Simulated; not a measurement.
**Run report: AlSbH3ClO, nudged elastic band**

System: AlSbH3ClO.
Method: RHF/def2-SVP.

It belongs to a series of runs on one base structure; here: band between the two ends. Figures and captions count atoms from 1; the log counts them from 0 in places.

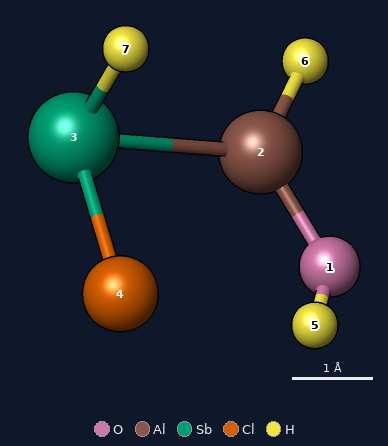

*The input geometry (ball-and-stick view, seen at a tilt; atoms are numbered from 1 in the order of the input). Sticks mark near contacts.*

Bond lengths as drawn: Al–H 1.57 Å, Al–O 1.68 Å, Al–Sb 2.69 Å, Cl–Sb 2.43 Å, H–O 0.94 Å and H–Sb 1.70 Å.

### Key numbers

- outcome: converged
- highest image above the start: 3.942 eV
- highest image above the end: 2.491 eV
- hardware: 1 thread of Intel Xeon @ 2.70GHz, 189 GiB of memory available, shared host
- wall time: 5.6 min
- peak memory: 0.21 GiB

Whether the highest image is a saddle point, and of what order, was not checked.

### The input
```yaml
crystal:
  periodic: [false, false, false]
  atoms:
    - { symbol: O, position_ang: [-1.196825, 1.33051, -0.579601] }
    - { symbol: Al, position_ang: [-0.033767, 0.941156, 0.572419] }
    - { symbol: Sb, position_ang: [0.633653, -1.654237, 0.839897] }
    - { symbol: Cl, position_ang: [-0.478337, -2.142633, -1.259619] }
    - { symbol: H, position_ang: [-1.598737, 0.763295, -1.21736] }
    - { symbol: H, position_ang: [0.575451, 2.080369, 1.465455] }
    - { symbol: H, position_ang: [2.159662, -1.38646, 0.133109] }
basis:
  gaussian: { orbitals: def2-SVP }
hamiltonian:
  xc: hf
neb:
  order_check: false
  images: 5
  f_tol: 0.05
  max_iterations: 60
  final_atoms:
    - { symbol: O, position_ang: [-0.62242849, 1.26582801, -0.01769859] }
    - { symbol: Al, position_ang: [0.51886661, 0.89836188, 1.62976468] }
    - { symbol: Sb, position_ang: [0.56975541, -1.88551837, 0.7210032] }
    - { symbol: Cl, position_ang: [-0.70440203, -1.43820679, -1.37213206] }
    - { symbol: H, position_ang: [-0.82623595, 0.58755083, -0.67676646] }
    - { symbol: H, position_ang: [-0.94773262, 2.11261617, -0.29516449] }
    - { symbol: H, position_ang: [2.07327707, -1.60863172, -0.03470629] }
  initial_path:
    images:
      - { positions_ang: [[-1.196825, 1.33051, -0.579601], [-0.033767, 0.941156, 0.572419], [0.633653, -1.654237, 0.839897], [-0.478337, -2.142633, -1.259619], [-1.598737, 0.763295, -1.21736], [0.575451, 2.080369, 1.465455], [2.159662, -1.38646, 0.133109]] }
      - { positions_ang: [[-1.08422479, 1.36134278, -0.5771953], [-0.01866776, 0.87034759, 0.65570045], [0.59171612, -1.7212367, 0.83356216], [-0.32309745, -2.11245455, -1.33007321], [-1.68370319, 0.97369779, -0.92323318], [0.38747845, 2.00656822, 1.05799527], [2.19159863, -1.44626513, 0.2375438]] }
      - { positions_ang: [[-0.97162458, 1.39217556, -0.57478959], [-0.00356852, 0.79953919, 0.7389819], [0.54977925, -1.78823641, 0.82722733], [-0.1678579, -2.0822761, -1.40052742], [-1.76866938, 1.18410058, -0.62910636], [0.19950589, 1.93276743, 0.65053553], [2.22353525, -1.50607025, 0.34197861]] }
      - { positions_ang: [[-0.85902437, 1.42300834, -0.57238389], [0.01153071, 0.72873078, 0.82226336], [0.50784237, -1.85523611, 0.82089249], [-0.01261835, -2.05209765, -1.47098164], [-1.85363558, 1.39450337, -0.33497953], [0.01153334, 1.85896665, 0.2430758], [2.25547188, -1.56587538, 0.44641341]] }
      - { positions_ang: [[-0.78015908, 1.3706149, -0.38748879], [0.18064268, 0.78527448, 1.09143046], [0.52848005, -1.8653302, 0.78759606], [-0.24321291, -1.84746737, -1.43803178], [-1.51116903, 1.12551919, -0.44890851], [-0.30822198, 1.94351649, 0.06366237], [2.19474028, -1.58012749, 0.28604018]] }
      - { positions_ang: [[-0.70129378, 1.31822146, -0.20259369], [0.34975464, 0.84181818, 1.36059757], [0.54911773, -1.87542429, 0.75429963], [-0.47380747, -1.64283708, -1.40508192], [-1.16870249, 0.85653501, -0.56283748], [-0.6279773, 2.02806633, -0.11575106], [2.13400867, -1.59437961, 0.12566694]] }
      - { positions_ang: [[-0.62242849, 1.26582801, -0.01769859], [0.51886661, 0.89836188, 1.62976468], [0.56975541, -1.88551837, 0.7210032], [-0.70440203, -1.43820679, -1.37213206], [-0.82623595, 0.58755083, -0.67676646], [-0.94773262, 2.11261617, -0.29516449], [2.07327707, -1.60863172, -0.03470629]] }
```

Command:
```bash
dft run input.yaml --threads 1 --pin off --max-ram 2048MiB --backend cpu --events-out ev --progress --plain --runs-dir out
```

### Output
```
Engine: dft, x86_64-unknown-linux-gnu
Functional definition: HF
  exchange = exact_x
  correlation = 0
1011 factors; integrals over basis functions are off by at most 3.1e-4 eV
mean field evaluation 1: about -27673.1013 eV, gradient 3.8e1 eV
mean field evaluation 2: about -27673.1074 eV, gradient 3.8e1 eV
mean field evaluation 4: about -27676.4213 eV, gradient 2.4e0 eV
mean field evaluation 8: about -27676.4542 eV, gradient 2.2e-4 eV
mean field -27676.45424355 eV, -1017.0909336760 hartree, gradient 1.0e-5 eV, S^2 0.000000; 0 other end points of the search recorded, 0 dependent functions left out
the calculation of the forces begins
reference -27676.45424355 eV, -1017.0909336760 hartree; 32, 32 occupied and 59, 59 virtual orbitals, 1011 factors
1012 factors; integrals over basis functions are off by at most 9.6e-4 eV
mean field evaluation 16: about -27675.0007 eV, gradient 5.8e-1 eV
mean field -27675.00374173 eV, -1017.0376287172 hartree, gradient 1.2e-5 eV, S^2 0.000000; 0 other end points of the search recorded, 0 dependent functions left out
[... from here on the field's lines of each further geometry are left out, up to the last ...]
NEB iter   1: max|band force component| = 3.094e1 eV/Å  barrier→ = 6.9980 eV  barrier← = 5.5475 eV  Δτ_max = 0.1978 Å  (225 SCF iters)
NEB iter   2: max|band force component| = 5.448e0 eV/Å  barrier→ = 4.7299 eV  barrier← = 3.2794 eV  Δτ_max = 0.2000 Å  (170 SCF iters)
NEB iter   3: max|band force component| = 2.769e0 eV/Å  barrier→ = 4.0987 eV  barrier← = 2.6482 eV  Δτ_max = 0.1973 Å  (159 SCF iters)
NEB iter   4: max|band force component| = 2.376e0 eV/Å  barrier→ = 3.6840 eV  barrier← = 2.2335 eV  Δτ_max = 0.1989 Å  (161 SCF iters)
NEB iter   5: max|band force component| = 1.898e0 eV/Å  barrier→ = 3.4548 eV  barrier← = 2.0043 eV  Δτ_max = 0.2000 Å  (159 SCF iters)
NEB iter   6: max|band force component| = 1.298e0 eV/Å  barrier→ = 2.8105 eV  barrier← = 1.3600 eV  Δτ_max = 0.2000 Å  (153 SCF iters)
NEB iter   7: max|band force component| = 9.198e-1 eV/Å  barrier→ = 3.2593 eV  barrier← = 1.8088 eV  Δτ_max = 0.2000 Å  (141 SCF iters)
NEB iter   8: max|band force component| = 5.024e-1 eV/Å  barrier→ = 3.3650 eV  barrier← = 1.9145 eV  Δτ_max = 0.2000 Å  (145 SCF iters)
NEB iter   9: max|band force component| = 6.292e-1 eV/Å  barrier→ = 3.2602 eV  barrier← = 1.8097 eV  Δτ_max = 0.1002 Å  (154 SCF iters)
NEB iter  10: max|band force component| = 2.332e0 eV/Å  barrier→ = 3.4582 eV  barrier← = 2.0077 eV  CI = image 3  Δτ_max = 0.1003 Å  (141 SCF iters)
NEB iter  11: max|band force component| = 1.904e0 eV/Å  barrier→ = 3.7229 eV  barrier← = 2.2724 eV  CI = image 3  Δτ_max = 0.2000 Å  (141 SCF iters)
NEB iter  12: max|band force component| = 1.257e0 eV/Å  barrier→ = 3.8823 eV  barrier← = 2.4318 eV  CI = image 3  Δτ_max = 0.1044 Å  (147 SCF iters)
NEB iter  13: max|band force component| = 3.233e-1 eV/Å  barrier→ = 3.9544 eV  barrier← = 2.5039 eV  CI = image 3  Δτ_max = 0.1019 Å  (144 SCF iters)
NEB iter  14: max|band force component| = 1.989e-1 eV/Å  barrier→ = 3.9485 eV  barrier← = 2.4980 eV  CI = image 3  Δτ_max = 0.0708 Å  (145 SCF iters)
NEB iter  15: max|band force component| = 1.632e-1 eV/Å  barrier→ = 3.9423 eV  barrier← = 2.4918 eV  CI = image 3  Δτ_max = 0.1226 Å  (144 SCF iters)
NEB iter  16: max|band force component| = 3.616e-1 eV/Å  barrier→ = 3.9420 eV  barrier← = 2.4915 eV  CI = image 3  Δτ_max = 0.0652 Å  (148 SCF iters)
NEB iter  17: max|band force component| = 7.547e-2 eV/Å  barrier→ = 3.9419 eV  barrier← = 2.4914 eV  CI = image 3  Δτ_max = 0.1296 Å  (143 SCF iters)
NEB iter  18: max|band force component| = 4.959e-1 eV/Å  barrier→ = 3.9419 eV  barrier← = 2.4914 eV  CI = image 3  Δτ_max = 0.0640 Å  (126 SCF iters)
NEB iter  19: max|band force component| = 5.340e-2 eV/Å  barrier→ = 3.9419 eV  barrier← = 2.4913 eV  CI = image 3  Δτ_max = 0.0249 Å  (131 SCF iters)
NEB iter  20: max|band force component| = 2.055e-2 eV/Å  barrier→ = 3.9418 eV  barrier← = 2.4913 eV  CI = image 3  Δτ_max = 0.0058 Å  (152 SCF iters)
the calculation of the forces begins
reference -27674.84088933 eV, -1017.0316440022 hartree; 32, 32 occupied and 59, 59 virtual orbitals, 1012 factors
1012 factors; integrals over basis functions are off by at most 9.9e-4 eV
mean field evaluation 832: about -27672.5030 eV, gradient 9.6e-1 eV
mean field -27672.51252269 eV, -1016.9460781063 hartree, gradient 1.6e-5 eV, S^2 0.000000; 1 other end points of the search recorded, 0 dependent functions left out
the calculation of the forces begins
reference -27672.51252269 eV, -1016.9460781063 hartree; 32, 32 occupied and 59, 59 virtual orbitals, 1012 factors
NEB iter  21: max|band force component| = 3.563e-2 eV/Å  barrier→ = 3.9417 eV  barrier← = 2.4912 eV  CI = image 3  Δτ_max = 0.0000 Å  (196 SCF iters)
```

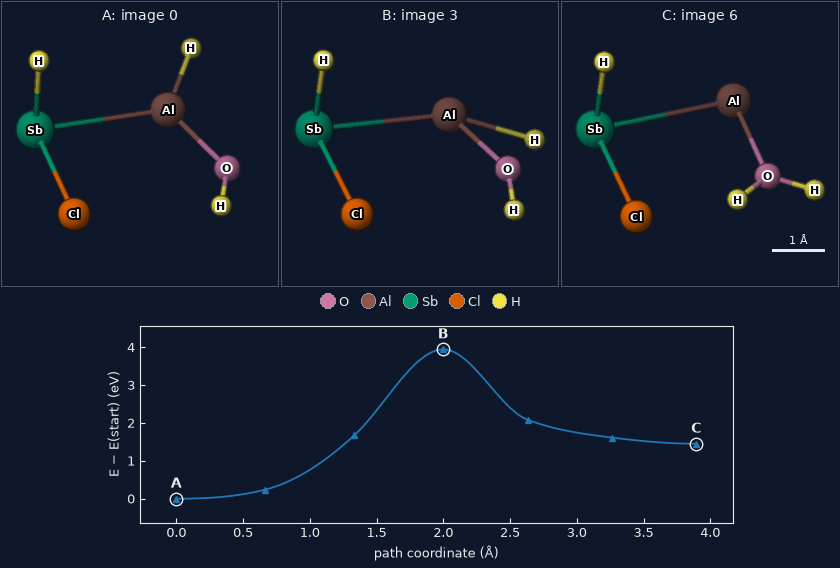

*Images of the last band (counted from 0; ball-and-stick, seen at a tilt) above the energy along the path; the line is a cubic interpolation that uses the forces.*

The highest image is number 3, 3.942 eV above the start and 2.491 eV above the end (the climbing image); the end lies 1.451 eV above the start. The path is 3.89 Å long. The band converged in 21 iterations.

```
Total energy: -27672.51252269 eV, -1016.9460781063 hartree
Atom 0 at    -0.693892     1.348834    -0.416503 Å, force     0.008607     0.012767     0.002364 eV/Å
Atom 1 at     0.270808     0.788092     0.986205 Å, force    -0.002668    -0.000968     0.000059 eV/Å
Atom 2 at     0.719402    -1.926952     0.919724 Å, force     0.001422     0.000776    -0.001722 eV/Å
Atom 3 at    -0.578411    -1.968503    -1.131650 Å, force    -0.002534    -0.000506     0.000513 eV/Å
Atom 4 at    -1.331551     1.129117    -1.091900 Å, force    -0.004606    -0.008541    -0.003141 eV/Å
Atom 5 at    -0.536817     2.247499     0.556009 Å, force    -0.000429    -0.003617     0.000912 eV/Å
Atom 6 at     2.211561    -1.686087     0.132416 Å, force     0.000208     0.000089     0.001015 eV/Å
Dipole moment:     0.051100     0.195611     0.310765 e Å
this run last wrote the band of iteration 21 to [file]; this run last wrote the band within `neb.f_tol` of iteration 20 to [file]
```

### The last band as extended XYZ (Å, eV, eV/Å)
```
7
Properties=species:S:1:pos:R:3:forces:R:3 image=0 energy=-27676.45424
O    -1.1968    1.3305   -0.5796    0.0014  -0.0115  -0.0051
Al   -0.0338    0.9412    0.5724    0.0055   0.0065   0.0042
Sb    0.6337   -1.6542    0.8399   -0.0026   0.0019  -0.0021
Cl   -0.4783   -2.1426   -1.2596   -0.0008  -0.0002   0.0024
H    -1.5987    0.7633   -1.2174    0.0017   0.0105   0.0072
H     0.5755    2.0804    1.4655   -0.0078  -0.0077  -0.0063
H     2.1597   -1.3865    0.1331    0.0026   0.0005  -0.0002
7
Properties=species:S:1:pos:R:3:forces:R:3 image=1 energy=-27676.21441
O    -0.9624    1.2889   -0.6309   -0.2617   0.0867  -0.1947
Al    0.0557    0.9228    0.6374   -0.2096   0.1179  -0.2299
Sb    0.7480   -1.7106    0.8867   -0.0505   0.2280   0.0322
Cl   -0.6697   -2.0710   -1.0450    0.0060  -0.1321   0.0108
H    -1.4867    0.8451   -1.2648   -0.0251  -0.3018  -0.2785
H     0.1943    2.2745    1.3980    0.5769  -0.1302   0.6168
H     2.1819   -1.6178   -0.0271   -0.0359   0.1315   0.0433
7
Properties=species:S:1:pos:R:3:forces:R:3 image=2 energy=-27674.77991
O    -0.7881    1.2357   -0.5361   -0.3804  -0.5990  -0.8145
Al    0.1879    0.8614    0.7668   -0.8911   0.3331  -0.9363
Sb    0.7605   -1.8385    0.9043   -0.0179   0.4359   0.0824
Cl   -0.6720   -2.0085   -1.0355    0.0792  -0.1626   0.1007
H    -1.4567    1.0153   -1.1381   -0.2724  -0.6036  -0.7158
H    -0.1646    2.3690    0.9972    1.4970   0.5227   2.2420
H     2.1941   -1.7024   -0.0043   -0.0143   0.0736   0.0414
7
Properties=species:S:1:pos:R:3:forces:R:3 image=3 energy=-27672.51252
O    -0.6939    1.3488   -0.4165    0.0086   0.0128   0.0024
Al    0.2708    0.7881    0.9862   -0.0027  -0.0010   0.0001
Sb    0.7194   -1.9270    0.9197    0.0014   0.0008  -0.0017
Cl   -0.5784   -1.9685   -1.1317   -0.0025  -0.0005   0.0005
H    -1.3316    1.1291   -1.0919   -0.0046  -0.0085  -0.0031
H    -0.5368    2.2475    0.5560   -0.0004  -0.0036   0.0009
H     2.2116   -1.6861    0.1324    0.0002   0.0001   0.0010
7
Properties=species:S:1:pos:R:3:forces:R:3 image=4 energy=-27674.37035
O    -0.6735    1.3880   -0.2696    0.0797   0.1215   0.3622
Al    0.4264    0.7394    1.2896    0.5084  -0.0697   0.6940
Sb    0.6989   -2.0029    0.8540   -0.0383  -0.1591  -0.1071
Cl   -0.5292   -1.9186   -1.2566   -0.0671   0.0776  -0.1351
H    -1.2619    1.1714   -0.9947    0.1261   0.0821   0.2849
H    -0.8245    2.2268    0.1714   -0.5875  -0.0165  -1.0534
H     2.2249   -1.6721    0.1602   -0.0212  -0.0358  -0.0456
7
Properties=species:S:1:pos:R:3:forces:R:3 image=5 energy=-27674.84089
O    -0.6671    1.3460   -0.1261   -0.0027  -0.0377   0.1080
Al    0.5192    0.8091    1.4973    0.0815   0.0633   0.1446
Sb    0.6110   -1.9666    0.7879   -0.0439   0.0353  -0.0406
Cl   -0.5739   -1.6837   -1.3511   -0.0423   0.1636  -0.0513
H    -1.0416    0.8824   -0.8752    0.1465  -0.2272   0.0942
H    -0.9504    2.2508   -0.1043   -0.1030   0.0157  -0.2135
H     2.1639   -1.7060    0.1258   -0.0362  -0.0130  -0.0414
7
Properties=species:S:1:pos:R:3:forces:R:3 image=6 energy=-27675.00374
O    -0.6224    1.2658   -0.0177   -0.0051   0.0036  -0.0066
Al    0.5189    0.8984    1.6298    0.0014  -0.0029   0.0005
Sb    0.5698   -1.8855    0.7210   -0.0013   0.0002   0.0011
Cl   -0.7044   -1.4382   -1.3721    0.0018  -0.0017   0.0002
H    -0.8262    0.5876   -0.6768    0.0018   0.0031   0.0054
H    -0.9477    2.1126   -0.2952    0.0014  -0.0028   0.0007
H     2.0733   -1.6086   -0.0347    0.0000   0.0005  -0.0012
```
